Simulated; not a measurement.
# Density of states of liquid 62SiO₂-17Al₂O₃-10MgO-10Na₂O (mol %) at 2000 K

Liquid 62SiO₂-17Al₂O₃-10MgO-10Na₂O (mol %) at 2000 K. The cell, 94 atoms, is a snapshot of molecular dynamics with a classical force field. Calculated with the PBE functional (a plane-wave cutoff of 420 eV and the Γ point alone). The curves show what each element contributes.

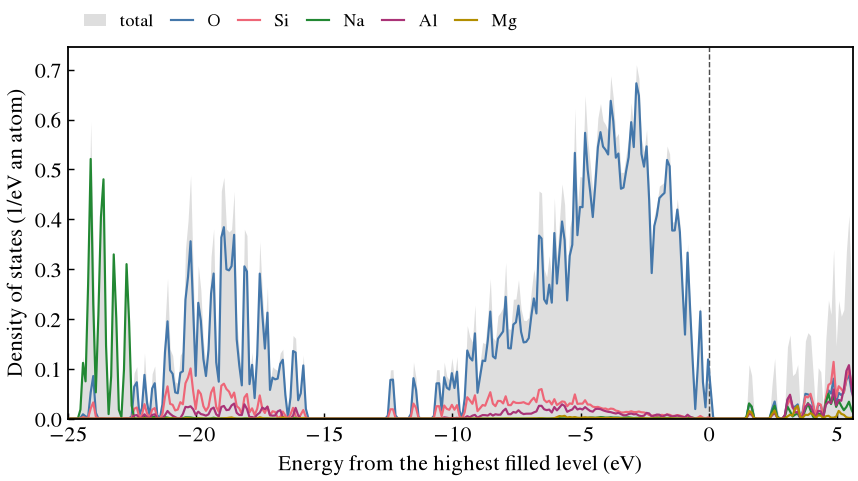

Filled and empty levels are 1.6 eV apart. Only the Γ point was run; other k-points may narrow this a little. The uppermost 1.5 eV of filled states are almost all O p. Above the gap the curves fall short of the total, since atomic orbitals describe the empty states only in part. The lone peak at 1.6 eV is a single level: the Γ point catches only the bottom of that band, and more k-points would fill the empty stretch above it. PBE as a rule gives too small a gap. Another cell of the same composition would give somewhat different levels, above all at the edges of the gap, where single levels can stand apart from the rest.

The run (SCF and DOS, PBE, Na6Mg3Al10Si18O57, 94 atoms, k-mesh 1×1×1, cutoff 420 eV) took 47 s on 4 threads of Arm Neoverse N1, shared host.
